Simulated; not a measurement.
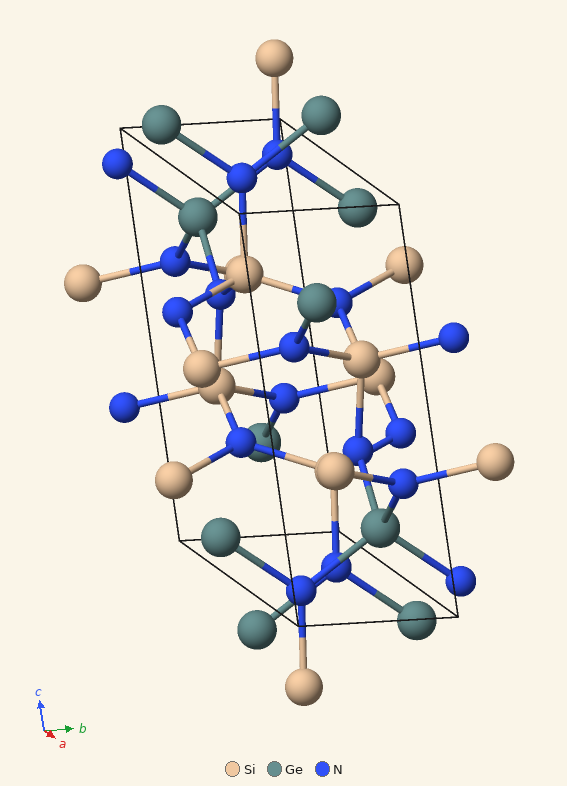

An orthographic ball-and-stick view of the structure, slightly off an axis. The edges of the conventional unit cell are marked. Atoms just outside the outline that bond to atoms inside are added.

Si₂GeN₄, space group P2_1/m (No. 11), a = 7.727 Å, b = 2.960 Å, c = 7.759 Å, α = 90.00°, β = 119.70°, γ = 90.00°. Origin of the cell: a structure type filled with these elements by a generator (whether the compound takes this form wasn't checked). Earlier steps of the study may have refined or changed the cell and positions. It went into a calculation with the program.

This one geometry was computed with an electronic-structure code (DFT, plane waves, PAW) at five levels of theory: PBE with spin-orbit coupling, r2SCAN, PBE0, PBE and HSE06. It was relaxed beforehand with r2SCAN.

Which level gives the highest pressure at this volume, and what does that say about its equilibrium volume?

Highest: PBE with spin-orbit coupling (5.9 GPa) and PBE (6.0 GPa), which points to the largest equilibrium volume. Lowest, with the smallest volume: PBE0 (-0.8 GPa) and HSE06 (-0.6 GPa). Levels within 0.5 GPa of each other can't be told apart.

How does the band gap change with the level of theory?

PBE with spin-orbit coupling: a gap of 3.75 eV, indirect; PBE: a gap of 3.75 eV, indirect; r2SCAN: a gap of 4.28 eV, indirect; HSE06: a gap of 5.28 eV, indirect; PBE0: a gap of 6.03 eV, indirect.

Collect the results in a table.

| level | cutoff (eV) | k-mesh of the run's cell | gap (eV) | pressure (GPa) |
| --- | --- | --- | --- | --- |
| PBE with spin-orbit coupling | 420 | 4×8×4 | 3.75 | 5.9 |
| r2SCAN | 500 | 4×8×4 | 4.28 | 0.0 |
| PBE0 | 420 | 2×6×2 | 6.03 | -0.8 |
| PBE | 420 | 4×8×4 | 3.75 | 6.0 |
| HSE06 | 420 | 2×6×2 | 5.28 | -0.6 |

Gaps are taken on the k-mesh, the band path or extra points of each run.

Timing: 5 timed runs behind this (inputs of 14 atoms) needed 15 to 64 s of wall time each (median 34 s), on one NVIDIA H100 GPU, with 2 threads of AMD EPYC 7R13 (Zen 3). Of these: r2SCAN single point, 15 s; PBE band structure, 34 s; PBE0 single point, 57 s; HSE06 single point, 64 s. The times give a sense of scale, and aren't a controlled comparison. The hosts were shared, and the program was a development build.
